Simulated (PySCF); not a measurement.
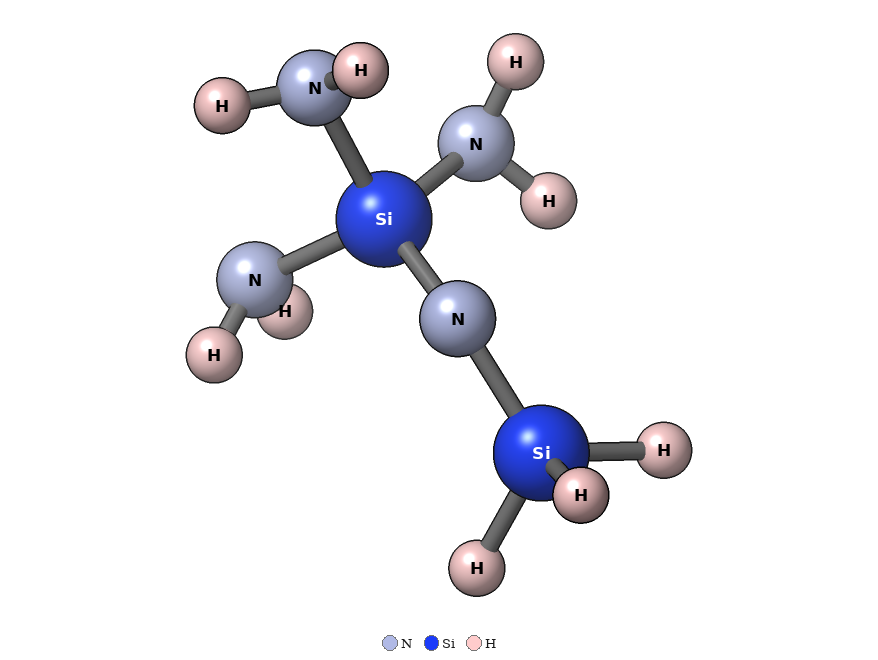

State: charge −1, singlet. Computed geometry: GFN2-xTB optimisation. No frequency run is at hand to confirm it as a minimum. Level of theory: PBE0/def2-SVPD, gas phase (PySCF 2.14.0).

What is the HOMO energy (Kohn–Sham orbital)?

−1.44 eV.

Give the mean static polarisability at this level.

98.6 bohr³.

The geometry is semi-empirical. Around Si such bond lengths and angles can be off by a tenth of an ångström or more and by several degrees, and values that hang on the shape move with them.

Time and hardware: a run of the TDDFT PBE0/def2-SVPD calculation behind this needed 35 s (wall time) on one thread of Intel Xeon. Shared host.
